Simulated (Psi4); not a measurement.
# SnH2O2: polarizability calculation

System: SnH2O2, SMILES [OH][Sn][OH].
Method: HF/def2-TZVP, RHF, core potentials def2 (Psi4 1.11).

The geometry comes from this level: PBE0-D4/def2-TZVP.

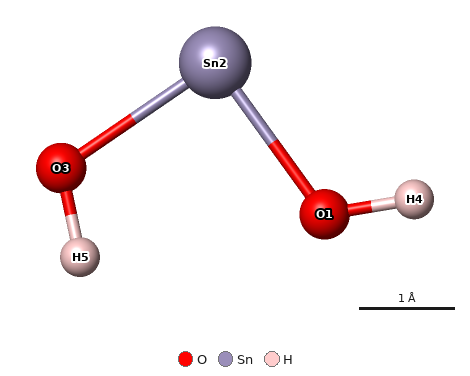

Figure 1. The structure (ball-and-stick view, seen on its broad side; atoms are numbered from 1 in the order of the input). Sticks mark near contacts. Bond lengths as drawn: H–O 0.96 Å and O–Sn 1.97 to 1.99 Å.

Input (input.dat)
```
memory 1600 MB

molecule m {
  0 1
  O     -0.984300     0.177800    -0.613800
  Sn    -0.153700    -0.943900     0.800900
  O      1.561800     0.002900     0.636100
  H     -1.901200    -0.005600    -0.831400
  H      1.527200     0.695100    -0.033300
  units angstrom
  symmetry c1
}

set {
  basis    def2-TZVP
  puream   true
  scf_type pk
}

properties("scf", properties=['dipole_polarizabilities'])
print_variables()
```

Hardware: 1 thread of AMD EPYC (Zen 3), 16 GiB of memory available, shared host.

Command:
```bash
psi4 input.dat output.dat -n 1
```

The program's output
```
Psi4 1.11 release

   => Loading Basis Set <=

    Name: DEF2-TZVP
    Role: ORBITAL
    Keyword: BASIS

    !!!  WARNING: ECP capability is in beta. Please check occupations closely.  !!!

         ---------------------------------------------------------
                                   SCF
                              RHF Reference
                        1 Threads,   1525 MiB Core
         ---------------------------------------------------------

  ==> Geometry <==

    Molecular point group: c1
    Full point group: C1

    Geometry (in Angstrom), charge = 0, multiplicity = 1:

       Center              X                  Y                   Z               Mass
    ------------   -----------------  -----------------  -----------------  -----------------
         O           -0.922127457982     0.889853557186    -1.234398614681    15.994914619570
         SN          -0.091527457982    -0.231846442814     0.180301385319   119.902201630000
         O            1.623972542018     0.714953557186     0.015501385319    15.994914619570
         H           -1.839027457982     0.706453557186    -1.451998614681     1.007825032230
         H            1.589372542018     1.407153557186    -0.653898614681     1.007825032230

  Running in c1 symmetry.

  Rotational constants: A =      0.32310  B =      0.23682  C =      0.13666 [cm^-1]
  Rotational constants: A =   9686.42745  B =   7099.68263  C =   4096.87298 [MHz]
  Nuclear repulsion =  127.037901285481269

  Charge       = 0
  Multiplicity = 1
  Electrons    = 40
  Nalpha       = 20
  Nbeta        = 20

  ==> Algorithm <==

  SCF Algorithm Type is PK.
  DIIS enabled.
  MOM disabled.
  Fractional occupation disabled.
  Guess Type is SAD.
  Energy threshold   = 1.00e-06
  Density threshold  = 1.00e-06
  Integral threshold = 1.00e-12

  ==> Primary Basis <==

  Basis Set: DEF2-TZVP
    Blend: DEF2-TZVP
    Number of shells: 46
    Number of basis functions: 124
    Number of Cartesian functions: 143
    Spherical Harmonics?: true
    Max angular momentum: 3

  Core potential: DEF2-TZVP
    Number of shells: 4
    Number of ECP primitives: 18
    Number of ECP core electrons: 28
    Max angular momentum: 3

  ==> Integral Setup <==

  Using in-core PK algorithm.
   Calculation information:
      Number of atoms:                   5
      Number of AO shells:              46
      Number of primitives:             81
      Number of atomic orbitals:       143
      Number of basis functions:       124

      Integral cutoff                 1.00e-12
      Number of threads:                 1

  Performing in-core PK
  Using 60070250 doubles for integral storage.
  We computed 524657 shell quartets total.
  Whereas there are 584821 unique shell quartets.

  ==> DiskJK: Disk-Based J/K Matrices <==

    J tasked:                  Yes
    K tasked:                  Yes
    wK tasked:                  No
    Memory [MiB]:             1144
    Schwarz Cutoff:          1E-12

  Minimum eigenvalue in the overlap matrix is 3.4286462433E-03.
  Reciprocal condition number of the overlap matrix is 6.3800611383E-04.
    Using symmetric orthogonalization.

  ==> Pre-Iterations <==

  SCF Guess: Superposition of Atomic Densities via on-the-fly atomic UHF (no occupation information).

 WARNING: Atomic UHF is not converging! Try casting from a smaller basis or call Rob at CCMST.
   -------------------------
    Irrep   Nso     Nmo
   -------------------------
     A        124     124
   -------------------------
    Total     124     124
   -------------------------

  ==> Iterations <==

                        Total Energy        Delta E     RMS |[F,P]|

   @RHF iter SAD:  -361.98376780131974   -3.61984e+02   0.00000e+00
   @RHF iter   1:  -364.07601687588499   -2.09225e+00   6.86670e-03 ADIIS/DIIS
   @RHF iter   2:  -364.21744037493340   -1.41423e-01   5.31109e-03 ADIIS/DIIS
   @RHF iter   3:  -364.36092453960759   -1.43484e-01   4.66947e-04 ADIIS/DIIS
   @RHF iter   4:  -364.36261857007702   -1.69403e-03   1.62046e-04 ADIIS/DIIS
   @RHF iter   5:  -364.36293019316452   -3.11623e-04   3.27494e-05 DIIS
   @RHF iter   6:  -364.36295390101373   -2.37078e-05   9.05505e-06 DIIS
   @RHF iter   7:  -364.36295591947646   -2.01846e-06   3.27094e-06 DIIS
   @RHF iter   8:  -364.36295613534298   -2.15867e-07   1.47439e-06 DIIS
   @RHF iter   9:  -364.36295616691598   -3.15730e-08   5.17903e-07 DIIS
  Energy and wave function converged.

  ==> Post-Iterations <==

    Orbital Energies [Eh]
    ---------------------

    Doubly Occupied:

       1A    -20.533000     2A    -20.526865     3A     -5.870100
       4A     -4.063836     5A     -4.056679     6A     -4.053055
       7A     -1.358976     8A     -1.348715     9A     -1.328849
      10A     -1.324362    11A     -1.317174    12A     -1.275301
      13A     -1.239157    14A     -0.677892    15A     -0.636239
      16A     -0.543077    17A     -0.491032    18A     -0.491019
      19A     -0.465477    20A     -0.367075

    Virtual:

      21A      0.021914    22A      0.070888    23A      0.100812
      24A      0.171053    25A      0.184488    26A      0.213164
      27A      0.241430    28A      0.255011    29A      0.337861
      30A      0.346900    31A      0.357738    32A      0.373861
      33A      0.421307    34A      0.426050    35A      0.579169
      36A      0.619580    37A      0.687057    38A      0.691358
      39A      0.706726    40A      0.732000    41A      0.794050
      42A      0.819776    43A      0.878565    44A      0.881953
      45A      0.886023    46A      0.902773    47A      0.939650
      48A      0.968065    49A      0.986472    50A      0.997261
      51A      1.026632    52A      1.062532    53A      1.177304
      54A      1.202914    55A      1.328403    56A      1.335143
      57A      1.362291    58A      1.393915    59A      1.479801
      60A      1.551569    61A      1.595717    62A      1.739524
      63A      1.771519    64A      1.935697    65A      1.979532
      66A      2.035290    67A      2.078687    68A      2.132136
      69A      2.304006    70A      2.397227    71A      2.407835
      72A      2.473435    73A      2.491168    74A      2.574573
      75A      2.610802    76A      2.628292    77A      2.659211
      78A      2.661560    79A      2.674248    80A      2.713464
      81A      2.768930    82A      2.794321    83A      3.014113
      84A      3.071366    85A      3.086270    86A      3.088051
      87A      3.169078    88A      3.278526    89A      3.443138
      90A      3.643471    91A      3.909680    92A      4.181527
      93A      4.198450    94A      5.578717    95A      5.602773
      96A      5.605547    97A      5.617755    98A      5.633156
      99A      5.646678   100A      5.659742   101A      5.683685
     102A      5.872240   103A      5.881346   104A      5.908928
     105A      5.925047   106A      6.687601   107A      6.720035
     108A      6.855967   109A      6.888317   110A      6.934523
     111A      6.967078   112A      6.979416   113A      7.047417
     114A      7.249579   115A      7.281015   116A      7.494980
     117A      7.511469   118A     36.875731   119A     37.362586
     120A     37.567734   121A     37.596795   122A     44.927268
     123A     44.981298   124A    114.058682

    Final Occupation by Irrep:
              A
    DOCC [    20 ]
    NA   [    20 ]
    NB   [    20 ]

  @RHF Final Energy:  -364.36295616691598

   => Energetics <=

    Nuclear Repulsion Energy =            127.0379012854812686
    One-Electron Energy =                -838.8659334663281015
    Two-Electron Energy =                 347.4650760139307977
    Total Energy =                       -364.3629561669159784

Computation Completed

Properties will be evaluated at   0.000000,   0.000000,   0.000000 [a0]

Properties computed using the SCF density matrix

 Multipole Moments:

 ------------------------------------------------------------------------------------
     Multipole            Electronic (a.u.)      Nuclear  (a.u.)        Total (a.u.)
 ------------------------------------------------------------------------------------

 L = 1.  Multiply by 2.5417464519 to convert [e a0] to [Debye]
 Dipole X            :         -7.2861357            6.3334203           -0.9527154
 Dipole Y            :        -19.1743494           18.6165279           -0.5578216
 Dipole Z            :         15.0322823          -14.9107793            0.1215030
 Magnitude           :                                                    1.1106730

 ------------------------------------------------------------------------------------

         ---------------------------------------------------------
                       CPSCF Linear Response Solver
         ---------------------------------------------------------

   ==> Requested Responses <==

    Dipole polarizabilities

   ==> Coupled-Perturbed RHF Solver <==

    Maxiter             =         100
    Convergence         =   1.000E-06
    Number of equations =           3
   -----------------------------------------------------
     Iter   Residual RMS      Max RMS  Remain  Time [s]
   -----------------------------------------------------
    Guess      2.247e+00    2.289e+00       3         1
        1      1.033e+00    1.075e+00       3         2
        2      3.367e-01    3.580e-01       3         3
        3      1.256e-01    1.283e-01       3         5
        4      4.238e-02    4.525e-02       3         6
        5      1.650e-02    1.792e-02       3         7
        6      5.894e-03    6.114e-03       3         8
        7      2.467e-03    2.608e-03       3         9
        8      7.363e-04    7.802e-04       3        10
        9      2.647e-04    2.802e-04       3        11
       10      6.746e-05    7.286e-05       3        12
       11      2.343e-05    2.566e-05       3        13
       12      7.151e-06    7.977e-06       3        14
       13      1.931e-06    2.328e-06       3        15
       14      4.593e-07    5.188e-07       0        16
   -----------------------------------------------------

    Solver has converged.

   ==> Response Properties <==

    => Dipole polarizabilities <=

              X          Y          Z
    ----- ---------- ---------- ----------
      X     46.31102    0.71318    2.85183
      Y      0.71318   41.15264   -2.64475
      Z      2.85183   -2.64475   41.75190

	total time  =         21 seconds =       0.35 minutes

  Variable Map:
  ----------------------------------------------------------------------------
  "CURRENT ENERGY"           =>    -364.362956166916
  "CURRENT REFERENCE ENERGY" =>    -364.362956166916
  "DD SOLVATION ENERGY"      =>       0.000000000000
  "DIPOLE POLARIZABILITY XX" =>      46.311015180263
  "DIPOLE POLARIZABILITY XY" =>       0.713183264352
  "DIPOLE POLARIZABILITY XZ" =>       2.851825403813
  "DIPOLE POLARIZABILITY YX" =>       0.713184600243
  "DIPOLE POLARIZABILITY YY" =>      41.152635756545
  "DIPOLE POLARIZABILITY YZ" =>      -2.644751775097
  "DIPOLE POLARIZABILITY ZX" =>       2.851825328734
  "DIPOLE POLARIZABILITY ZY" =>      -2.644752062080
  "DIPOLE POLARIZABILITY ZZ" =>      41.751901139367
  "HF KINETIC ENERGY"        =>     233.600068458741
  "HF POTENTIAL ENERGY"      =>    -597.963024625657
  "HF TOTAL ENERGY"          =>    -364.362956166916
  "HF VIRIAL RATIO"          =>       2.559772471690
  "NUCLEAR REPULSION ENERGY" =>     127.037901285481
  "ONE-ELECTRON ENERGY"      =>    -838.865933466328
  "PCM POLARIZATION ENERGY"  =>       0.000000000000
  "PE ENERGY"                =>       0.000000000000
  "SCF ITERATION ENERGY"     =>    -364.362956166916
  "SCF ITERATIONS"           =>       9.000000000000
  "SCF TOTAL ENERGY"         =>    -364.362956166916
  "TWO-ELECTRON ENERGY"      =>     347.465076013931

  Array Variable Map:
  ----------------------------------------------------------------------------
  "SCF DIPOLE"               =>      -0.952715390979 ... 0.121502987486 1 by 3
  "SCF TOTAL ENERGIES"       =>    -361.983767801320 ... -364.362956166916 1 by 10

    Psi4 run time: 0:00:21.71
```

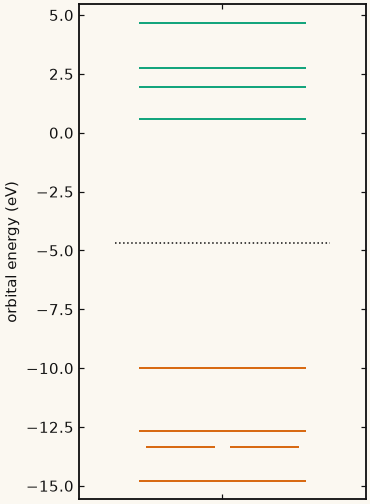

Figure 2. Orbital energies near the frontier; the dotted line parts filled from empty levels, and levels within 0.02 eV of each other stand side by side. Highest filled −9.99 eV, lowest empty 0.60 eV, 10.59 eV apart.

Key numbers

```csv
quantity,value
outcome,converged
total energy,−364.362956 hartree
basis functions,124
HOMO,−9.99 eV
LUMO,0.60 eV
dipole moment,2.82 D
wall time,23 s
peak memory,0.65 GiB
```
